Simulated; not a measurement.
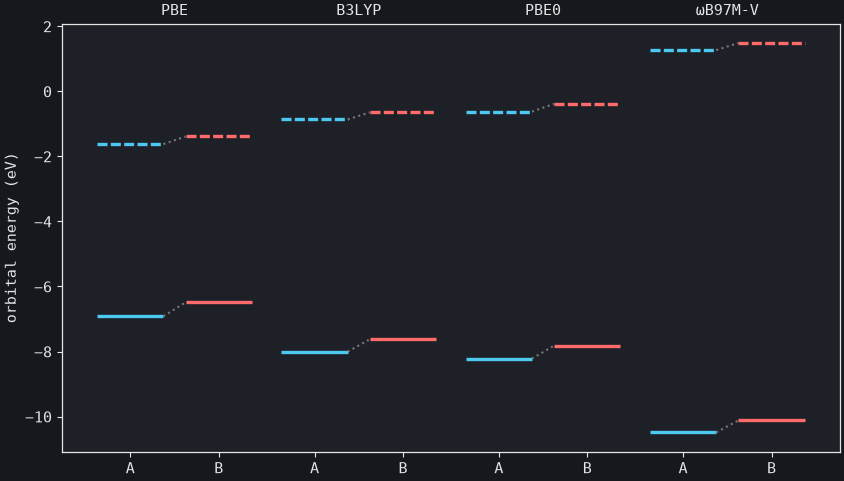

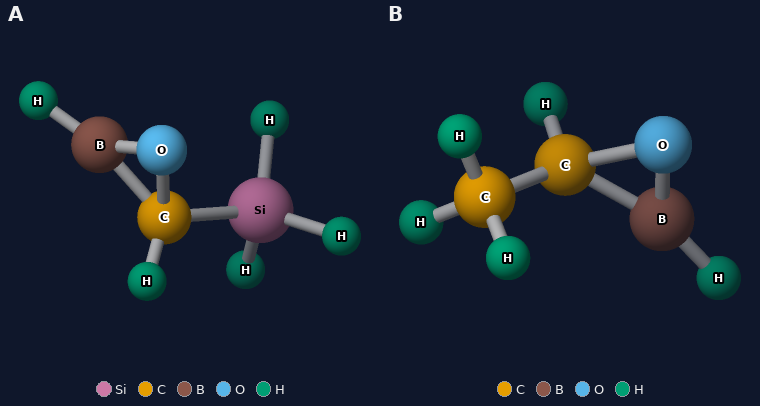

One change: A, CH₅BOSi (SMILES [SiH3][C@@H]1BO1), becomes B, C₂H₅BO (SMILES C[C@@H]1BO1). SiH₃ on C is replaced by CH₃. HOMO (solid) and LUMO (dashed) computed in def2-TZVPP at PBE0-D4/def2-TZVP geometries, both minima by their frequencies, gas phase. Empty levels above zero depend strongly on the basis.

> What does the change do to HOMO and LUMO?

PBE: the HOMO rises by 0.42 eV, the LUMO rises by 0.23 eV, and the separation goes from 5.29 to 5.10 eV. B3LYP: the HOMO rises by 0.38 eV, the LUMO rises by 0.22 eV, and the separation goes from 7.14 to 6.98 eV. PBE0: the HOMO rises by 0.40 eV, the LUMO rises by 0.24 eV, and the separation goes from 7.60 to 7.43 eV. ωB97M-V: the HOMO rises by 0.37 eV, the LUMO rises by 0.22 eV, and the separation goes from 11.76 to 11.61 eV.

> Do the functionals agree on the effect?

They agree on the direction for both levels; the HOMO shift lies between 0.37 and 0.42 eV and the LUMO shift between 0.22 and 0.24 eV, while the separations themselves differ by up to 6.5 eV between functionals.
